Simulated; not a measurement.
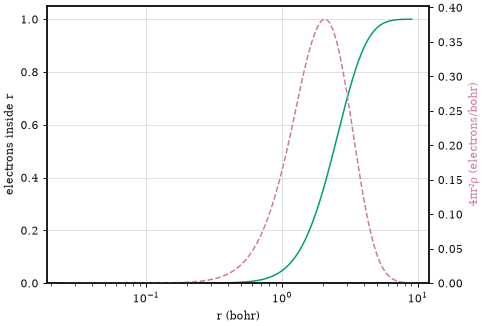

The helium ion He⁺; electrons: 2p1 (high spin). Level of theory: non-relativistic Kohn-Sham, r2SCAN, spin-polarised, spherical densities, point nucleus. Computed with the in-house radial solver.

The plot shows the number of electrons inside radius r (solid) and the radial density 4πr²ρ (dashed).

Question: Read the plot.

Answer: The count levels off at 1 electrons. Half of them lie within 2.40 bohr, 90 % within 4.08 bohr and 99 % within 5.93 bohr. The radial density has a single maximum, so no shell boundary shows.

Timing: the run behind this needed 0.08 s on one thread of Intel Xeon Platinum 8259CL. The host was shared, so the time is rough.
